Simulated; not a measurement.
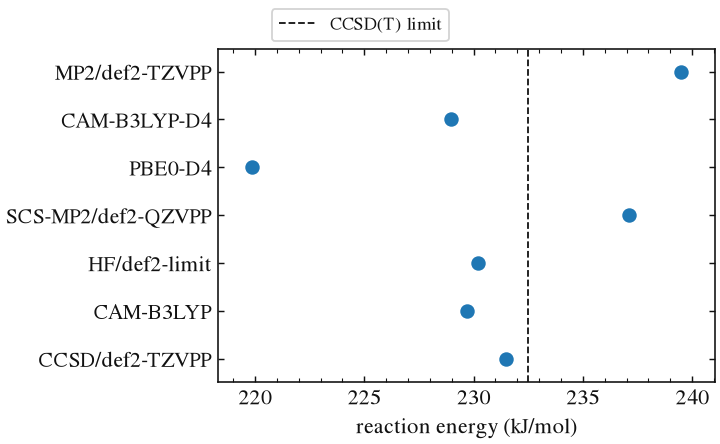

Electronic reaction energy of C₂H₇AlO (C[CH2][AlH][OH]) + CH₆SSi (CS[SiH3]) → C₂H₇Al (C[CH2][AlH2]) + CH₆OSSi (OCS[SiH3]) (SMILES in brackets) at several levels (functionals in def2-TZVPP unless a basis is named), isolated molecules at PBE0-D4 triple-zeta geometries, minima by their frequencies, no zero-point or thermal terms. The line is frozen-core CCSD(T) at the basis limit (MP2 extrapolated from triple and quadruple zeta, plus CCSD(T) less MP2 in a smaller set). No dispersion term is added to CAM-B3LYP. The distance of MP2/def2-TZVPP, SCS-MP2/def2-QZVPP and CCSD/def2-TZVPP to the limit includes basis error.

Which level comes closest to the line (CCSD(T) limit), and which misses most?

Answer. Closest CCSD/def2-TZVPP (231.5 kJ/mol), against 232.5 kJ/mol; farthest PBE0-D4 (219.9 kJ/mol).

Give the values.

Answer.
| level | kJ/mol | less CCSD(T) limit |
| --- | --- | --- |
| MP2/def2-TZVPP | 239.5 | 7.0 |
| CAM-B3LYP-D4 | 229.0 | −3.5 |
| PBE0-D4 | 219.9 | −12.6 |
| SCS-MP2/def2-QZVPP | 237.1 | 4.6 |
| HF/def2-limit | 230.2 | −2.3 |
| CAM-B3LYP | 229.7 | −2.8 |
| CCSD/def2-TZVPP | 231.5 | −1.0 |
| CCSD(T) limit | 232.5 | 0.0 |

Caveats: one conformer of each flexible molecule.
